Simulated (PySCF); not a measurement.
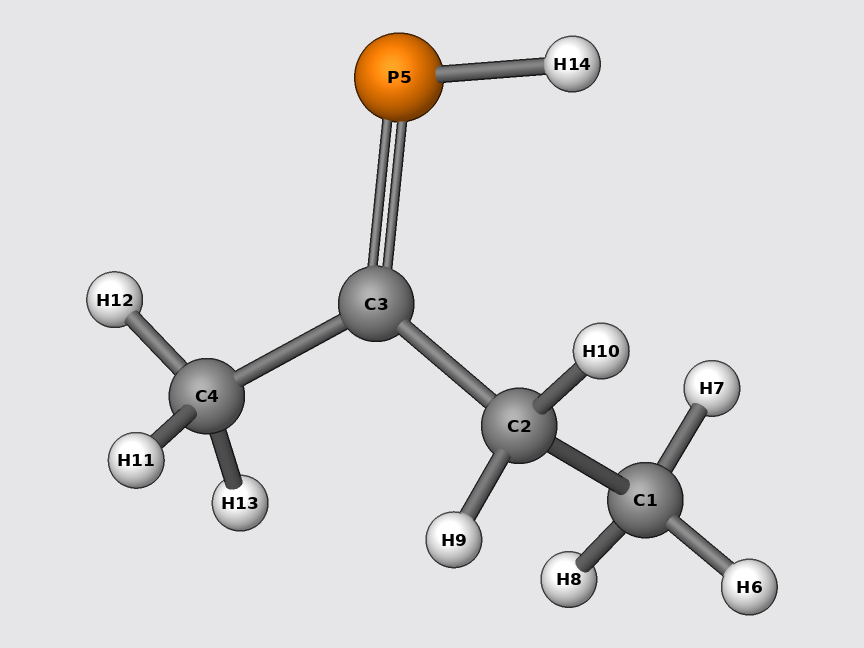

The questions are on isotropic NMR shieldings of the C atoms. Computed geometry: GFN2-xTB optimisation. No frequency run is at hand to confirm it as a minimum. Method: GIAO PBE0/pcSseg-1 NMR shielding, non-relativistic, gas phase (PySCF 2.14.0).

Give the isotropic NMR shieldings of the C atoms atom by atom.

```tsv
atom	σ (ppm)
C1	164.9
C2	140.0
C3	−52.8
C4	156.5
```

The geometry is semi-empirical. Around P such bond lengths and angles can be off by a tenth of an ångström or more and by several degrees, and values that hang on the shape move with them.

Run time: the PBE0/pcSseg-1 NMR shielding run behind this (14 atoms in its input) took 37 s on one thread (processor not recorded).
